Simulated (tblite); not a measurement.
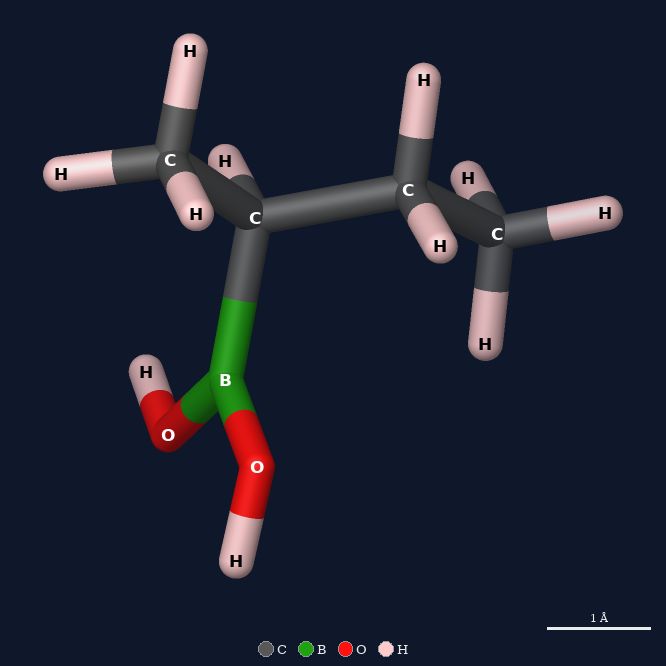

A stick model of a molecule.

The computed structure is the end point of a GFN2-xTB optimisation. A GFN2-xTB frequency run at this geometry shows a minimum.

What does the picture show?

The molecule is C4H11BO2. Its SMILES string is `CC[C@H](C)B(O)O`. It has no ring. This geometry has C1 symmetry. Coordination: 4 C tetrahedral; 1 B trigonal planar; 2 O bent.

Run time: the GFN2-xTB harmonic vibrations run behind this (18 atoms in its input) needed 0.82 s (wall time) on one thread of Arm Neoverse N1, with a peak memory of 0.18 GiB. The host was shared, so the time is rough.
